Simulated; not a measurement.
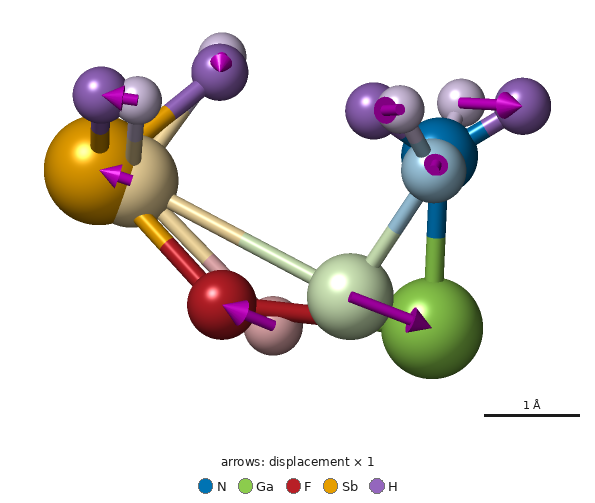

A relaxation of GaSbNH₄F. The starting structure is drawn faded, the final one solid; purple arrows show the displacements, at their true length. The two geometries are superimposed by the best rigid fit.

The picture is a ball-and-stick view, seen at a tilt.

The run was meant to prepare an end point of a later path (torsion) calculation, from a guessed geometry; whether the relaxed structure still is that end point isn't judged here.

These are results of an electronic-structure code, RKS r2SCAN-D4/def2-SVP, not measurements.

Input
```yaml
crystal:
  periodic: [false, false, false]
  atoms:
    - { symbol: "N", position_ang: [0.1232, 1.3957, 0.5089] }
    - { symbol: Ga, position_ang: [1.3893, 0.2924, 0.3308] }
    - { symbol: F, position_ang: [1.6361, -0.5761, 0.1055] }
    - { symbol: Sb, position_ang: [0.03, -1.8308, -0.6199] }
    - { symbol: H, position_ang: [-0.7463, 1.1901, 1.0746] }
    - { symbol: H, position_ang: [-0.3028, 1.7477, -0.4334] }
    - { symbol: H, position_ang: [-0.8633, -0.7302, -1.6864] }
    - { symbol: H, position_ang: [-1.1741, -1.5459, 0.6641] }
basis:
  gaussian: { orbitals: def2-SVP }
hamiltonian:
  xc: r2scan
  dispersion: d4
relax:
  f_tol: 0.015
  max_steps: 40
```

Launched with:
```bash
dft run input.yaml --threads 2 --pin off --max-ram 3072MiB --backend cpu --events-out ev --progress --plain --runs-dir out
```

Q: Describe the change and its energy.

A: The atom that moves furthest after the best rigid fit is Ga2 (0.95 Å). By element the largest moves are Ga 0.95 Å, H 0.84 Å, F 0.63 Å, Sb 0.36 Å, N 0.34 Å. Some distances before and after: Ga2–F3 0.931 → 2.230 Å, Ga2–Sb4 2.694 → 3.906 Å, N1–Ga2 1.689 → 1.883 Å, F3–Sb4 2.163 → 2.010 Å. Among the angles between lasting bonds that change: N1–Ga2–F3 146.5° → 85.3°, Ga2–F3–Sb4 115.2° → 134.2°, F3–Sb4–H7 102.5° → 92.1°. Among other motions, groups turn about F3–Sb4 by about 45°, Ga2–F3 by about 40°. The energy falls by 1517.2 kcal/mol in 21 geometry steps. Largest force component: 310 eV/Å at the start, 0.0058 eV/Å at the end. Cost: 56 s on 2 threads of Intel(R) Xeon(R) Platinum 8488C (Sapphire Rapids) (shared host), peak memory 0.2 GiB.
